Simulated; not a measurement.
## Electronic structure of C2HSe (SMILES C#C[Se-]) (charge −1) in real space

The calculation's input:

```
crystal:
  periodic: [false, false, false]
  atoms:
    - {symbol: C, position_ang: [0.000000, 0.000000, -0.797275]}
    - {symbol: C, position_ang: [0.000000, 0.000000, 0.423586]}
    - {symbol: Se, position_ang: [0.000000, 0.000000, 2.233557]}
    - {symbol: H, position_ang: [0.000000, 0.000000, -1.859867]}
basis:
  gaussian: {orbitals: def2-TZVPD}
total_charge: -1
hamiltonian: {xc: {name: PBE0}}
output: {forces: true, orbitals: {seedname: orbitals}}
```

Launched as:

```sh
dft run input.yaml --threads 2 --pin off --max-ram 4350MiB --events-out events.jsonl --progress --plain --runs-dir runs
```

Geometry: PBE0-D4/def2-TZVPD.

Computed with an electronic-structure code, isolated molecule in a Gaussian basis; Kohn-Sham density functional theory, functional PBE0.

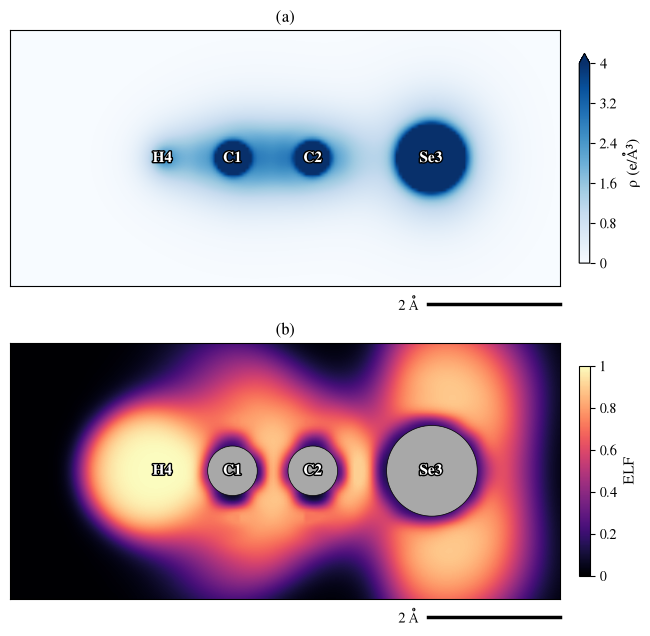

Figure 1. (a) total electron density; (b) electron localisation function on a plane that holds the molecular axis. Grey discs cover the atomic cores in the ELF map.

**Describe what can be read from this map.**

Atoms in the plane: C, Se and H.
C–C (1.22 Å): the density is about 2.7 e/Å³ at the midpoint; the ELF peaks at about 0.85 between the atoms (a short, multiple covalent bond).
C–Se (1.81 Å): ρ at the midpoint is about 1.2 e/Å³; the ELF peaks at about 0.90 between the atoms: localised, covalent bonding.
C–H (1.06 Å): ρ at the midpoint is about 2.1 e/Å³; the ELF climbs to about 1 towards the hydrogen, as it does in any bond to H: a covalent bond by its length.
The ELF also peaks beside Se3, away from the bonds: lone-pair regions.

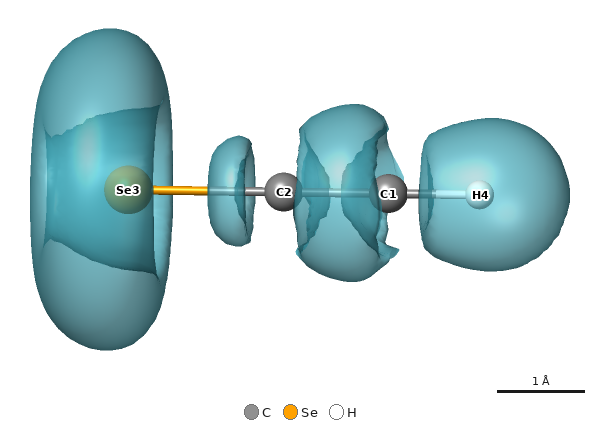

Figure 2. Isosurface of the electron localisation function at 0.75 (cyan), seen from one side. Only the valence region is drawn (cores and ρ < 0.01 e/Å³ removed).

**What do the ELF domains correspond to?**

The surface consists of one region between bonded C–C atoms (shared pairs), one region between bonded C–Se atoms (shared pairs), one region around a hydrogen nucleus and one ring or bowl of non-bonding electrons around Se.

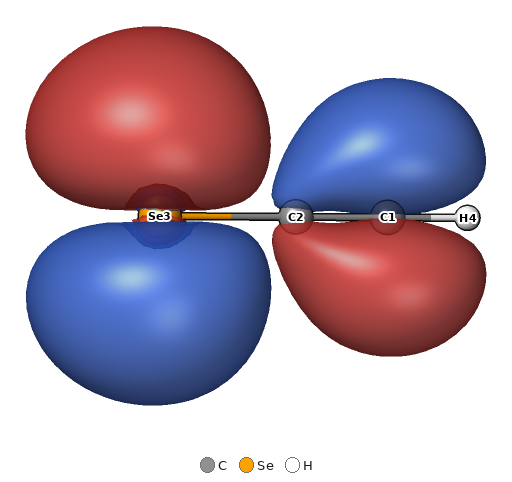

Figure 3. The HOMO at ±0.06 Å⁻³ᐟ² (red and blue are the two phases), seen from one side.

**What is the character of this orbital?**

Its weight (Hirshfeld) is mainly on Se3 (about 70 %), C1 (about 20 %) and C2 (about 10 %); largely a lone pair of Se3. It is one of a degenerate set, so its orientation is arbitrary. Its energy is −0.52 eV.

The run behind this (4 atoms in its input) took 9.4 s on 2 threads of AMD EPYC (Zen 3). The host was shared, and the program was a development build.
